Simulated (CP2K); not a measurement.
# Fluoroacetonitrile: N 1s absorption

Fluoroacetonitrile (C₂H₂FN) as a free molecule: its N 1s excitations, computed by linear-response time-dependent DFT in CP2K (PBE with 45 % exact exchange, aug-cc-pVTZ basis) at a relaxed geometry; the core level is corrected by the GW2X method. Each line is drawn as a Gaussian of 0.5 eV full width. The dashed line marks the ionisation threshold.

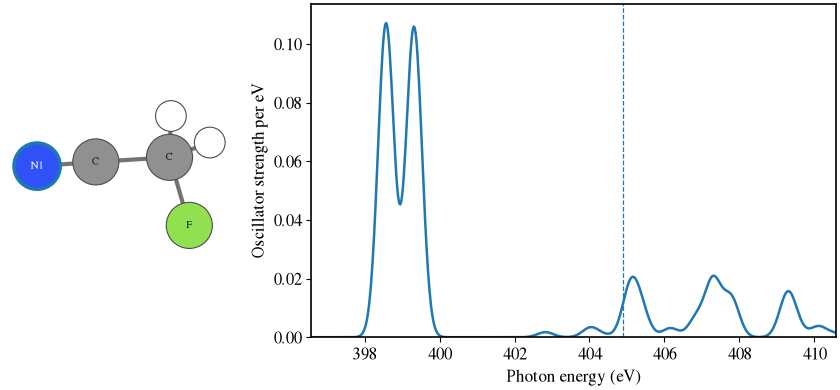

The first maximum lies at 398.6 eV, 6.3 eV below the threshold at 404.9 eV. N 1s lines computed in this way usually lie within about 1 eV of measured ones; vibrations are left out. Above the threshold the continuum is cut into single lines by the finite basis, so their positions mean little.

Run time: 36 s on 2 threads of Arm Neoverse V1, shared host (CP2K, core-level spectrum, PBEh(45%), all-electron, C2H2FN, 6 atoms, basis aug-cc-pVTZ).
